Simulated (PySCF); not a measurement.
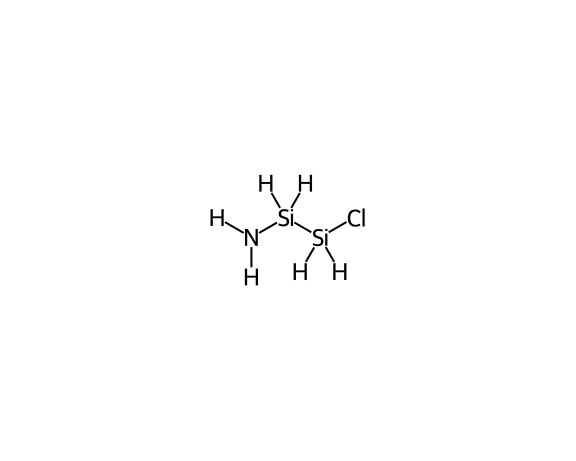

Figure made from data computed with PySCF.

Skeletal drawing of a molecule.

Give its SMILES.

Answer. N[SiH2][SiH2]Cl

Give the formula, hydrogens included.

Answer. ClH6NSi2.

An optimisation with PBE0-D3(BJ)/def2-SVP gave a structure of which point group?

Answer. C1. Other conformers may differ.

Time and hardware: the PBE0-D3(BJ)/def2-SVP geometry optimisation behind this took 58 s (wall time) on one thread of Arm Neoverse V1. Shared host.
